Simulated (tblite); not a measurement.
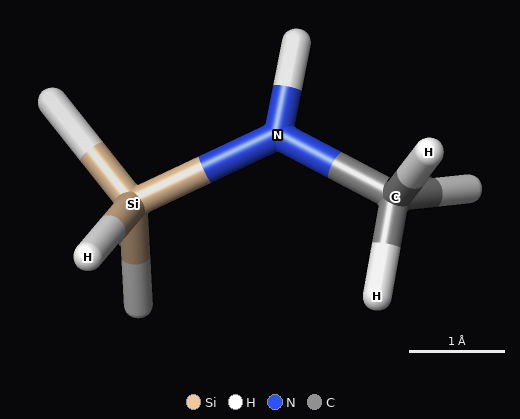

Fig. 1: The structure (stick view, seen at a tilt). Bond lengths as drawn: C–H 1.09 Å, C–N 1.47 Å, H–N 1.01 Å, H–Si 1.45 Å and N–Si 1.72 Å.

Frequency calculation, with input and output: CH$_{7}$NSi

- system: CH$_{7}$NSi (SiH3(NHMe))
- method: GFN1-xTB, R-SCC (tblite 0.8.0)

The geometry was optimised with GFN1-xTB.

**The input (run.py)**
```python
# GFN1-xTB harmonic vibrations
import json
import numpy as np
from tblite.interface import Calculator
from tblite.interface import symbols_to_numbers
from ase.data import atomic_masses

symbols = list(map(str, np.loadtxt("geom.xyz", skiprows=2, usecols=0, dtype=str, ndmin=1)))
numbers = np.array(symbols_to_numbers(symbols))
positions = np.loadtxt("geom.xyz", skiprows=2, usecols=(1, 2, 3), ndmin=2) / 0.529177210903

tb = Calculator("GFN1-xTB", numbers, positions, charge=0, uhf=0)
tb.set("verbosity", 0)
tb.set("accuracy", 0.01)
res = tb.singlepoint()
h = 0.005  # bohr
n = positions.size
H, D = np.zeros((n, n)), np.zeros((n, 3))
for a in range(n):
    g, d = [], []
    for sign in (1, -1):
        x = positions.ravel().copy()
        x[a] += sign * h
        tb.update(x.reshape(-1, 3))
        y = tb.singlepoint()
        g.append(y.get('gradient').ravel())
        d.append(y.get('dipole'))
    H[a], D[a] = (g[0] - g[1]) / (2 * h), (d[0] - d[1]) / (2 * h)
mass = np.repeat(atomic_masses[numbers], 3)
H = (H + H.T) / 2 / np.sqrt(np.outer(mass, mass))
# project out translations and rotations
com = positions - atomic_masses[numbers] @ positions / atomic_masses[numbers].sum()
T = [np.tile(v, len(numbers)) for v in np.eye(3)] + [np.cross(com, v).ravel() for v in np.eye(3)]
U, sv, _ = np.linalg.svd((np.array(T) * np.sqrt(mass)).T)
Q = U[:, (sv > 1e-3 * sv.max()).sum():]
w, V = np.linalg.eigh(Q.T @ H @ Q)
freq = np.sign(w) * np.sqrt(np.abs(w)) * 5140.487
inten = (((Q @ V).T / np.sqrt(mass)) @ D) ** 2
inten = inten.sum(axis=1) * 974.88
print(f"E = {res.get('energy'):.8f} Eh, max gradient {np.abs(res.get('gradient')).max():.2e} Eh/bohr")
print("mode   frequency/cm^-1   IR/(km/mol)")
for i, (v, s) in enumerate(zip(freq, inten), 1):
    print(f"{i:4d} {v:14.2f} {s:14.3f}")
zpe = freq[freq > 0].sum() / 2 / 219474.63
print(f"imaginary modes: {(freq < -10).sum()}, zero-point energy {zpe:.6f} Eh = {zpe * 2625.4996:.4f} kJ/mol")
out = {k: np.asarray(res.get(k)).tolist() for k in ("energy", "gradient", "charges", "dipole", "orbital-energies", "orbital-occupations")}
out.update(symbols=symbols, positions=(positions * 0.529177210903).tolist(), frequencies=freq.tolist(), intensities=inten.tolist(), zpe=zpe)
json.dump(out, open("results.json", "w"))
```

**File geom.xyz**
```
10
SiH3(NHMe)
Si     0.576997     0.996365     0.880496
H      0.523694     0.915362     2.323234
H      1.949881     1.015359     0.409488
H     -0.086257     2.194393     0.399264
N     -0.238045    -0.411985     0.336039
C     -0.476792    -0.822574    -1.058621
H     -0.638266    -1.108799     0.951994
H     -1.550375    -0.904257    -1.249169
H     -0.053336    -0.082856    -1.740488
H     -0.007500    -1.791008    -1.252238
```

Run as:
```bash
python run.py
```

**Output**
```
E = -10.97816968 Eh, max gradient 2.46e-05 Eh/bohr
mode   frequency/cm^-1   IR/(km/mol)
   1          40.29         10.849
   2         162.64          0.021
   3         196.76          2.210
   4         431.84        205.918
   5         615.57        168.826
   6         620.45         63.757
   7         757.30        133.704
   8         839.65        275.460
   9         849.08        419.959
  10         903.64        227.917
  11        1032.44         53.854
  12        1101.80         54.532
  13        1111.19          0.465
  14        1336.72        103.503
  15        1398.59          5.198
  16        1470.67          8.759
  17        1479.78          7.901
  18        2207.52        336.252
  19        2220.34        118.294
  20        2251.03        254.986
  21        3006.04         28.612
  22        3033.38         27.023
  23        3057.19         18.450
  24        3440.00          3.077
imaginary modes: 0, zero-point energy 0.076464 Eh = 200.7567 kJ/mol
```

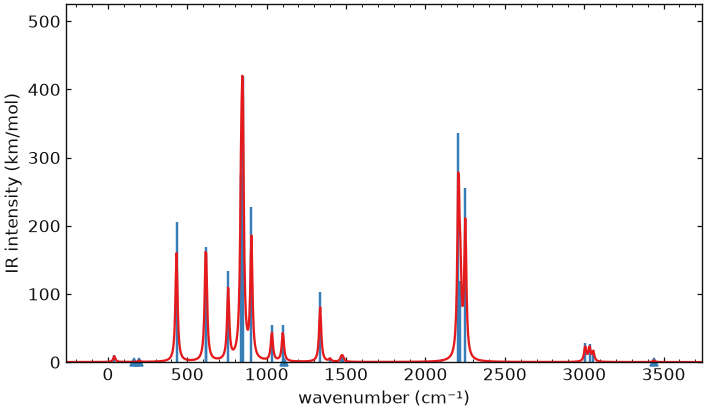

Fig. 2: Harmonic infrared spectrum, unscaled: sticks (degenerate modes added up, dark ones marked on the axis) with a Lorentzian envelope of 16 cm⁻¹ full width, scaled to the tallest stick. 24 modes from 40 to 3440 cm⁻¹, none imaginary. The strongest line is at 849 cm⁻¹ (420 km/mol).

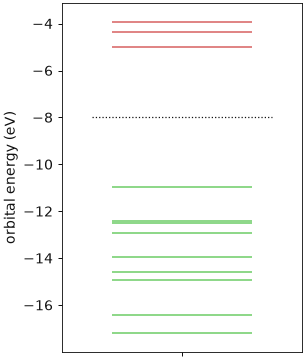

Fig. 3: Orbital energies near the frontier; the dotted line parts filled from empty levels, and levels within 0.02 eV of each other stand side by side. Highest filled −10.98 eV, lowest empty −5.01 eV, 5.97 eV apart.

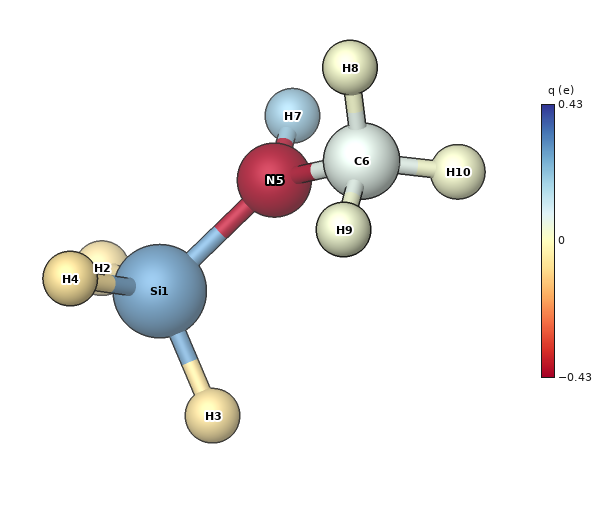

Fig. 4: Mulliken charges, as the colour of each atom (ball-and-stick view, seen at a tilt; atoms are numbered from 1 in the order of the input). By element: Si +0.28, H −0.08 to +0.21, N −0.41 and C +0.07 e.

**Results in brief**

```csv
quantity,value
outcome,converged
total energy,−10.978170 hartree
basis functions,31
largest force,0.001 eV/Å
HOMO,−10.98 eV
LUMO,−5.01 eV
zero-point energy,0.076464 hartree
dipole moment,1.83 D
"wavenumbers, lowest and highest",40 and 3440 cm⁻¹
hardware,"1 thread of Intel Xeon @ 2.70GHz, 189 GiB of memory available, shared host"
wall time,0.53 s
peak memory,0.068 GiB
```
